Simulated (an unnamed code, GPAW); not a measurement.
# Work function of a 11-layer slab of Rh(110) at several levels, part 2 of 4

How far do functional and basis move the work function of a 11-layer slab of Rh(110)?

GPAW 26.7.0 and the unnamed code; unnamed-code plane waves; slab in vacuum with a dipole correction, relaxation (the session's first sound run).

So far: Set-up; Relaxation.

**2. Relaxation (continued)**

The valence density, planar mean oscillates, so the rows of the table below give means over windows of 2.5 Å about each position, cut where the curve ends. Its maxima inside the range that stand out by 2 % of the span (Å: e/Å³): 9.0: 1.58, 10.3: 1.64, 11.6: 1.63, 13.1: 1.62, 14.4: 1.63, 15.7: 1.63, 17.2: 1.63, 18.5: 1.63, 19.8: 1.62, 21.2: 1.65, 22.4: 1.60. Its minima: 9.6: 0.850, 11.1: 0.835, 12.4: 0.823, 13.7: 0.826, 15.0: 0.807, 16.4: 0.772, 17.8: 0.856, 19.1: 0.794, 20.5: 0.750, 21.8: 1.03.

Table of valence density, planar mean by z; means over each step:

```csv
z (Å),"valence density, planar mean (e/Å³)"
2.5,0
5.0,1.7e-4
7.5,0.191
10.0,1.23
12.5,1.26
15.0,1.25
17.5,1.24
20.0,1.17
22.5,0.970
25.0,0.00702
27.5,1.2e-5
```

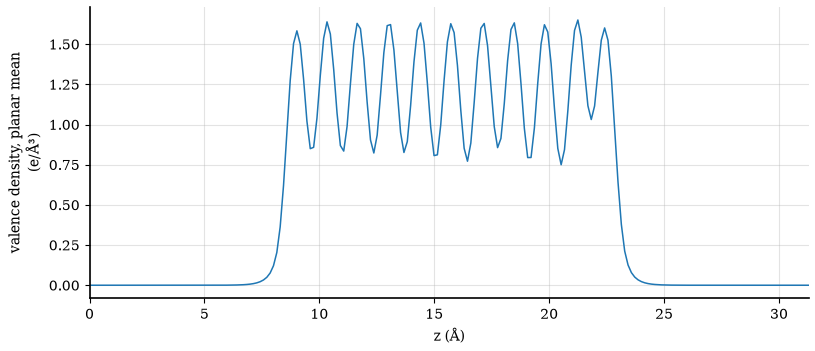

Valence density, planar mean against z.

The relaxation lowered the energy of the cell by 0.0619 eV.

**3. The slab's potential**

The work function is the vacuum plateau of the electrostatic potential less the Fermi level; a dipole layer lets the two faces have plateaus of their own.

This step: GPAW, PAW setups; slab in vacuum (GPAW 26.7.0).

Contents of run.py:

```python
import json
import numpy as np
from ase import Atoms
from gpaw import GPAW, PW

slab = Atoms(
    ['Rh', 'Rh', 'Rh', 'Rh', 'Rh', 'Rh', 'Rh', 'Rh', 'Rh', 'Rh', 'Rh'],
    positions=[
        [0.00000, 0.00000, 9.00000],
        [1.90000, 1.34350, 10.34350],
        [0.00000, 0.00000, 11.68701],
        [1.90000, 1.34350, 13.03051],
        [0.00000, 0.00000, 14.37401],
        [1.90000, 1.34350, 15.74339],
        [0.00000, 0.00000, 17.12193],
        [1.90000, 1.34350, 18.44713],
        [0.00000, 0.00000, 19.82559],
        [1.90000, 1.34350, 21.22032],
        [0.00000, 0.00000, 22.44341]],
    cell=[[3.8, 0.0, 0.0], [0.0, 2.68701, 0.0], [0.0, 0.0, 31.43503]],
    pbc=[True, True, False])

slab.calc = GPAW(mode=PW(400), xc='PBE', kpts={'size': (8, 12, 1), 'gamma': True},
                 occupations={'name': 'fermi-dirac', 'width': 0.1}, nbands='160%',
                 convergence={'density': 1e-05}, maxiter=200,
                 poissonsolver={'dipolelayer': 'xy'},
                 symmetry={'tolerance': 1e-3}, txt='slab.txt')
result = {}
energy = slab.get_potential_energy()
fermi = slab.calc.get_fermi_level()
v = slab.calc.get_electrostatic_potential().mean((0, 1)) - fermi
n = slab.calc.get_pseudo_density().mean((0, 1))
L = slab.cell[2, 2]
z = np.arange(len(v)) * L / len(v)
low, high = slab.positions[:, 2].min(), slab.positions[:, 2].max()
below, above = np.interp([low - 6.8, high + 6.8], z, v)
slopes = [np.interp(x, z, np.gradient(v, z)) for x in (low - 6.8, high + 6.8)]
eps = np.array([[slab.calc.get_eigenvalues(k, s) for k in range(len(slab.calc.get_ibz_k_points()))]
                for s in range(slab.calc.get_number_of_spins())]) - fermi
top, bottom = eps[eps < 0].max(), eps[eps > 0].min()
dipole = slab.get_dipole_moment()[2]
print(f'energy {energy:.4f} eV, Fermi level {fermi:.4f} eV, dipole {dipole:.5f} e A')
print(f'potential 6.8 A off the faces, from the Fermi level: lower {below:.4f} eV, upper {above:.4f} eV')
print(f'slope of the potential there: lower {slopes[0]:.5f}, upper {slopes[1]:.5f} eV/A')
print(f'nearest levels on the mesh: {top:.4f} and {bottom:.4f} eV')
print('magnetic moment', round(slab.get_magnetic_moment(), 3))
result.update(energy=energy, fermi=fermi, dipole=dipole, below=below, above=above, slopes=slopes, edges=[top, bottom],
              z=z.tolist(), v=v.tolist(), n=n.tolist(), positions=slab.positions.tolist(),
              forces=slab.get_forces(apply_constraint=False).tolist(), moments=slab.get_magnetic_moments().tolist())
json.dump(result, open('result.json', 'w'))
```

On the command line:

```console
$ OMP_NUM_THREADS=1 OPENBLAS_NUM_THREADS=1 python run.py
```

Numbers of over 12 decimals in the logs are rounded to 6 here.

What it wrote:

```text
energy -76.9748 eV, Fermi level 3.1424 eV, dipole 0.00187 e A
potential 6.8 A off the faces, from the Fermi level: lower 4.5956 eV, upper 4.5618 eV
slope of the potential there: lower 0.00012, upper -0.00015 eV/A
nearest levels on the mesh: -0.0016 and 0.0079 eV
magnetic moment 0.0
```

Numbers from this step:

| Item | Value |
| --- | --- |
| dipole along the normal | 0.001870 e·Å |
| levels nearest the Fermi level on the mesh | -0.001566, 0.007881 eV from the Fermi level |
| upper work function | 4.562 eV |
| lower work function | 4.596 eV |

The electrostatic potential energy of an electron (without an applied field's), less the Fermi level, planar mean oscillates, so the rows of the table below give means over windows of 1.39 Å about each position, cut where the curve ends. Its maxima inside the range that stand out by 2 % of the span (Å: eV): 9.6: -7.85, 11.0: -8.25, 12.4: -8.37, 13.7: -8.25, 15.1: -7.81, 16.5: -7.69, 17.7: -8.59, 19.1: -7.65, 20.5: -7.38, 21.8: -10.1. Its minima: 9.0: -14.5, 10.4: -15.5, 11.7: -15.5, 13.0: -15.6, 14.3: -15.4, 15.7: -15.4, 17.1: -15.5, 18.4: -15.4, 19.8: -15.3, 21.3: -15.7, 22.5: -14.9.

Table of electrostatic potential energy of an electron (without an applied field's), less the Fermi level, planar mean by z; means over each step:

```
z (Å)  electrostatic potential energy of an electron (without an applied field's), less the Fermi level, planar mean (eV)
 0.69                                                                                                                4.59
 2.08                                                                                                                4.60
 3.48                                                                                                                4.60
 4.87                                                                                                                4.59
 6.26                                                                                                                4.55
 7.65                                                                                                                2.82
 9.04                                                                                                               -10.0
10.43                                                                                                               -11.6
11.82                                                                                                               -11.8
13.21                                                                                                               -11.8
14.60                                                                                                               -11.6
15.99                                                                                                               -11.5
17.38                                                                                                               -11.9
18.77                                                                                                               -11.5
20.16                                                                                                               -11.3
21.55                                                                                                               -12.8
22.94                                                                                                               -6.20
24.33                                                                                                                4.13
25.72                                                                                                                4.55
27.11                                                                                                                4.56
28.50                                                                                                                4.56
29.89                                                                                                                4.56
31.28                                                                                                                4.56
```

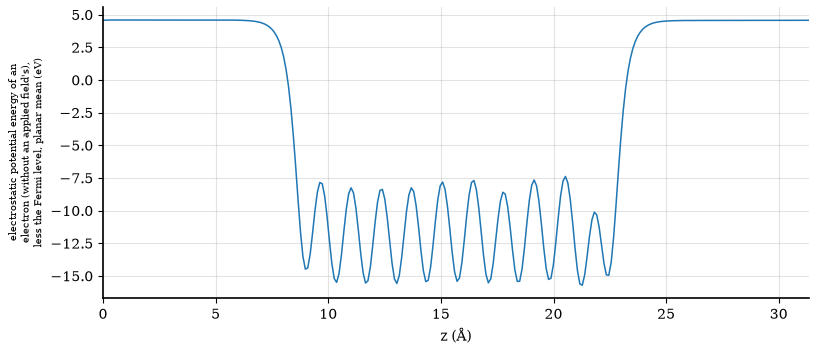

Electrostatic potential energy of an electron (without an applied field's), less the Fermi level, planar mean against z.

The pseudo valence density, planar mean oscillates, so the rows of the table below give means over windows of 1.28 Å about each position, cut where the curve ends. Its maxima inside the range that stand out by 2 % of the span (Å: e/Å³): 9.0: 1.64, 10.3: 1.63, 11.8: 1.64, 13.0: 1.69, 14.3: 1.67, 15.8: 1.63, 17.1: 1.68, 18.4: 1.66, 19.9: 1.65, 21.2: 1.67, 22.5: 1.66. Its minima: 9.6: 0.625, 11.1: 0.653, 12.4: 0.618, 13.7: 0.613, 15.0: 0.616, 16.5: 0.586, 17.7: 0.633, 19.0: 0.616, 20.5: 0.571, 21.8: 0.738.

The pseudo valence density, planar mean by z; means over each step:

| z (Å) | pseudo valence density, planar mean (e/Å³) |
| --- | --- |
| 4.48 | 1.9e-5 |
| 5.76 | 4.7e-4 |
| 7.04 | 0.0130 |
| 8.32 | 0.524 |
| 9.60 | 1.06 |
| 10.88 | 1.07 |
| 12.16 | 1.08 |
| 13.44 | 1.09 |
| 14.72 | 1.08 |
| 16.00 | 1.08 |
| 17.28 | 1.11 |
| 18.56 | 1.10 |
| 19.84 | 1.10 |
| 21.12 | 1.12 |
| 22.40 | 1.09 |
| 23.68 | 0.108 |
| 24.96 | 0.00302 |
| 26.24 | 1.2e-4 |

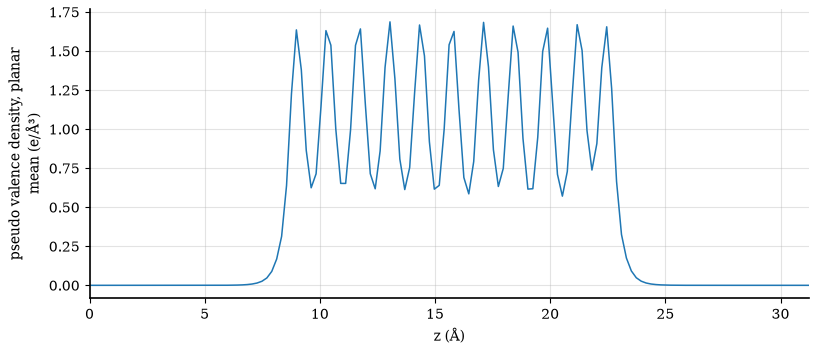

Pseudo valence density, planar mean against z.

Force by atom:

```csv
atom,x (eV/Å),y (eV/Å),z (eV/Å),size
Rh1,0.000,0.000,0.615,0.615
Rh2,0.000,0.000,-0.783,0.783
Rh3,0.000,0.000,-0.371,0.371
Rh4,0.000,0.000,0.390,0.390
Rh5,0.000,0.000,0.023,0.023
Rh6,0.000,0.000,0.004,0.004
Rh7,0.000,0.000,-0.016,0.016
Rh8,0.000,0.000,0.015,0.015
Rh9,0.000,0.000,-0.006,0.006
Rh10,0.000,0.000,0.014,0.014
Rh11,0.000,0.000,0.118,0.118
```

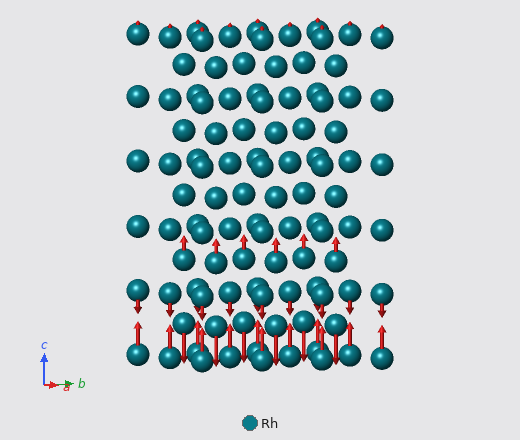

Force as arrows, the longest 0.783 eV/Å. 2×3×1 cells are drawn. Some periodic images of atoms are drawn too.

The potential is flat to 1.5e-4 eV/Å where it is read, so the vacuum is wide enough. The geometry is the other program's minimum; here the largest force on a free atom is 0.12 eV/Å.

**4. OptPBE vdW: xc = "optPBE-vdW"**

The same geometry under optPBE-vdW, to see how far the functional moves the levels against the vacuum (the van der Waals functionals take revPBE setups).

run.py, as its differences from that of step 3:

```diff
@@ -22,3 +22,3 @@
 
-slab.calc = GPAW(mode=PW(400), xc='PBE', kpts={'size': (8, 12, 1), 'gamma': True},
+slab.calc = GPAW(mode=PW(400), xc='optPBE-vdW', kpts={'size': (8, 12, 1), 'gamma': True},
                  occupations={'name': 'fermi-dirac', 'width': 0.1}, nbands='160%',
```

What it wrote:

```text
energy -233.2144 eV, Fermi level 3.0273 eV, dipole 0.00195 e A
potential 6.8 A off the faces, from the Fermi level: lower 4.7985 eV, upper 4.7631 eV
slope of the potential there: lower 0.00004, upper -0.00010 eV/A
nearest levels on the mesh: -0.0089 and 0.0015 eV
magnetic moment 0.0
```

This step gave:

```yaml
dipole_along_the_normal: 0.001949 e·Å
levels_nearest_the_fermi_level_on_the_mesh: -0.008949, 0.001491 eV from the Fermi level
upper_work_function: 4.763 eV
lower_work_function: 4.798 eV
```

The electrostatic potential energy of an electron (without an applied field's), less the Fermi level, planar mean oscillates, so the rows of the table below give means over windows of 1.39 Å about each position, cut where the curve ends. Its maxima inside the range that stand out by 2 % of the span (Å: eV): 9.6: -7.83, 11.0: -8.23, 12.4: -8.35, 13.7: -8.23, 15.1: -7.79, 16.5: -7.67, 17.7: -8.57, 19.1: -7.63, 20.5: -7.37, 21.8: -10.1. Its minima: 9.0: -14.4, 10.4: -15.4, 11.7: -15.5, 13.0: -15.5, 14.3: -15.4, 15.7: -15.4, 17.1: -15.5, 18.4: -15.4, 19.8: -15.2, 21.3: -15.7, 22.5: -14.9.

Table of electrostatic potential energy of an electron (without an applied field's), less the Fermi level, planar mean by z; means over each step:

```
z (Å)  electrostatic potential energy of an electron (without an applied field's), less the Fermi level, planar mean (eV)
 0.69                                                                                                                4.80
 2.08                                                                                                                4.80
 3.48                                                                                                                4.80
 4.87                                                                                                                4.80
 6.26                                                                                                                4.73
 7.65                                                                                                                2.93
 9.04                                                                                                              -10.00
10.43                                                                                                               -11.6
11.82                                                                                                               -11.7
13.21                                                                                                               -11.7
14.60                                                                                                               -11.5
15.99                                                                                                               -11.4
17.38                                                                                                               -11.8
18.77                                                                                                               -11.5
20.16                                                                                                               -11.3
21.55                                                                                                               -12.8
22.94                                                                                                               -6.14
24.33                                                                                                                4.27
25.72                                                                                                                4.75
27.11                                                                                                                4.76
28.50                                                                                                                4.76
29.89                                                                                                                4.76
31.28                                                                                                                4.77
```

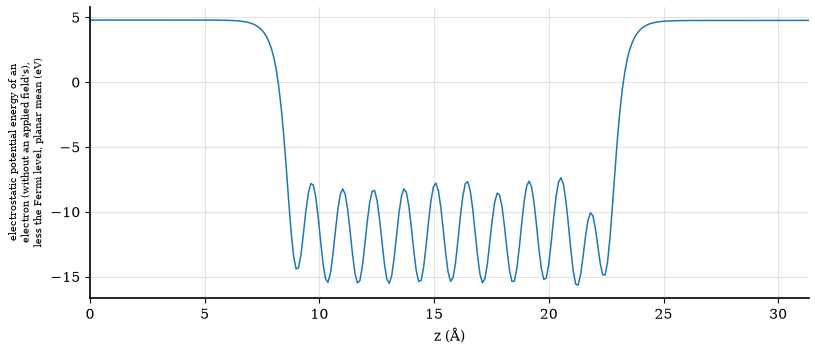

Electrostatic potential energy of an electron (without an applied field's), less the Fermi level, planar mean against z.

The pseudo valence density, planar mean oscillates, so the rows of the table below give means over windows of 1.28 Å about each position, cut where the curve ends. Its maxima inside the range that stand out by 2 % of the span (Å: e/Å³): 9.0: 1.64, 10.3: 1.63, 11.8: 1.64, 13.0: 1.69, 14.3: 1.67, 15.8: 1.63, 17.1: 1.69, 18.4: 1.66, 19.9: 1.65, 21.2: 1.67, 22.5: 1.66. Its minima: 9.6: 0.623, 10.9: 0.651, 12.4: 0.617, 13.7: 0.612, 15.0: 0.614, 16.5: 0.584, 17.7: 0.632, 19.0: 0.615, 20.5: 0.570, 21.8: 0.736.

Table of pseudo valence density, planar mean by z; means over each step:

```csv
z (Å),"pseudo valence density, planar mean (e/Å³)"
4.48,3.1e-5
5.76,5.9e-4
7.04,0.0133
8.32,0.524
9.60,1.06
10.88,1.07
12.16,1.08
13.44,1.09
14.72,1.08
16.00,1.08
17.28,1.11
18.56,1.10
19.84,1.10
21.12,1.12
22.40,1.09
23.68,0.108
24.96,0.00329
26.24,1.6e-4
```

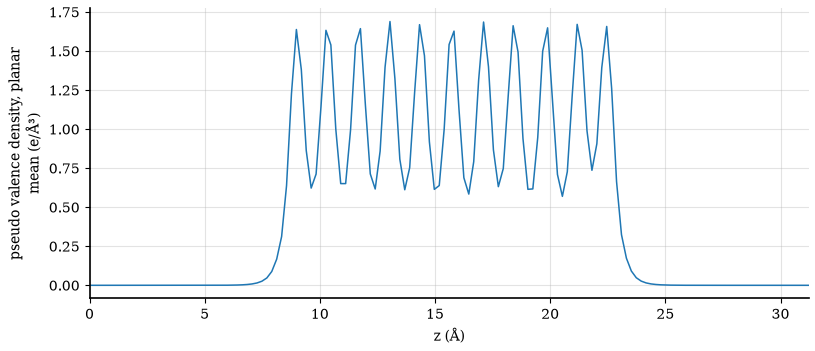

Pseudo valence density, planar mean against z.

Force by atom:

```
atom  x (eV/Å)  y (eV/Å)  z (eV/Å)   size
 Rh1     0.000     0.000     0.034  0.034
 Rh2     0.000     0.000    -0.920  0.920
 Rh3     0.000     0.000    -0.352  0.352
 Rh4     0.000     0.000     0.397  0.397
 Rh5     0.000     0.000     0.051  0.051
 Rh6     0.000     0.000    -0.001  0.001
 Rh7     0.000     0.000    -0.041  0.041
 Rh8     0.000     0.000     0.048  0.048
 Rh9     0.000     0.000    -0.044  0.044
Rh10     0.000     0.000     0.106  0.106
Rh11     0.000     0.000     0.726  0.726
```

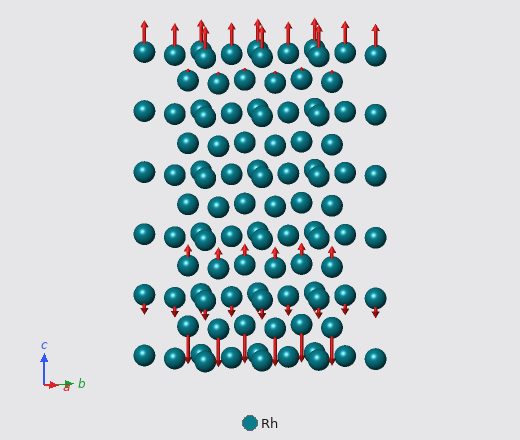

Force as arrows, the longest 0.920 eV/Å. 2×3×1 cells are drawn. Some periodic images of atoms are drawn too.

The upper face's work function is 4.763 eV, against 4.562 eV in the first plane-wave PBE run at this geometry.

**5. Self-consistent run: xc = "LDA"**

The same geometry under LDA, to see how far the functional moves the levels against the vacuum.

run.py, as its differences from that of step 4:

```diff
@@ -22,3 +22,3 @@
 
-slab.calc = GPAW(mode=PW(400), xc='optPBE-vdW', kpts={'size': (8, 12, 1), 'gamma': True},
+slab.calc = GPAW(mode=PW(400), xc='LDA', kpts={'size': (8, 12, 1), 'gamma': True},
                  occupations={'name': 'fermi-dirac', 'width': 0.1}, nbands='160%',
```

What it wrote:

```text
energy -91.8076 eV, Fermi level 2.8026 eV, dipole 0.00190 e A
potential 6.8 A off the faces, from the Fermi level: lower 4.9758 eV, upper 4.9414 eV
slope of the potential there: lower -0.00009, upper 0.00000 eV/A
nearest levels on the mesh: -0.0028 and 0.0004 eV
magnetic moment 0.0
```

Numbers from this step:

* dipole along the normal: 0.001903 e·Å
* levels nearest the Fermi level on the mesh: -0.002806, 4.49e-4 eV from the Fermi level
* upper work function: 4.941 eV
* lower work function: 4.976 eV

The electrostatic potential energy of an electron (without an applied field's), less the Fermi level, planar mean oscillates, so the rows of the table below give means over windows of 1.39 Å about each position, cut where the curve ends. Its maxima inside the range that stand out by 2 % of the span (Å: eV): 9.6: -7.52, 11.0: -7.93, 12.4: -8.04, 13.7: -7.93, 15.1: -7.48, 16.5: -7.36, 17.7: -8.27, 19.1: -7.32, 20.5: -7.05, 21.8: -9.80. Its minima: 9.0: -14.2, 10.4: -15.2, 11.7: -15.3, 13.0: -15.3, 14.3: -15.2, 15.7: -15.1, 17.1: -15.3, 18.4: -15.2, 19.8: -15.0, 21.3: -15.4, 22.5: -14.7.

Electrostatic potential energy of an electron (without an applied field's), less the Fermi level, planar mean against z; means over each step:

```
z (Å)  electrostatic potential energy of an electron (without an applied field's), less the Fermi level, planar mean (eV)
 0.69                                                                                                                4.97
 2.08                                                                                                                4.98
 3.48                                                                                                                4.98
 4.87                                                                                                                4.97
 6.26                                                                                                                4.93
 7.65                                                                                                                3.19
 9.04                                                                                                               -9.76
10.43                                                                                                               -11.3
11.82                                                                                                               -11.5
13.21                                                                                                               -11.5
14.60                                                                                                               -11.3
15.99                                                                                                               -11.2
17.38                                                                                                               -11.6
18.77                                                                                                               -11.2
20.16                                                                                                               -11.0
21.55                                                                                                               -12.5
22.94                                                                                                               -5.89
24.33                                                                                                                4.51
25.72                                                                                                                4.93
27.11                                                                                                                4.94
28.50                                                                                                                4.94
29.89                                                                                                                4.94
31.28                                                                                                                4.94
```

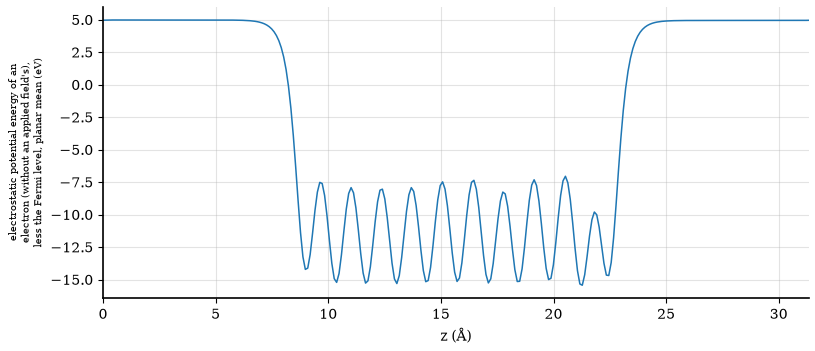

Electrostatic potential energy of an electron (without an applied field's), less the Fermi level, planar mean, plotted against z.

The upper face's work function is 4.941 eV, against 4.562 eV in the first plane-wave PBE run at this geometry.

(Continued in part 3 of 4.)

[Logs are printed without paths, hosts, clocks, repeated set-up lines and the standing remarks that a program may print on its own settings, such as how far it seeks lower states.]

[Hosts, paths, dates, database ids (printed as entryN), source tags and the programs' standing remarks are cut or masked in the printed files.]
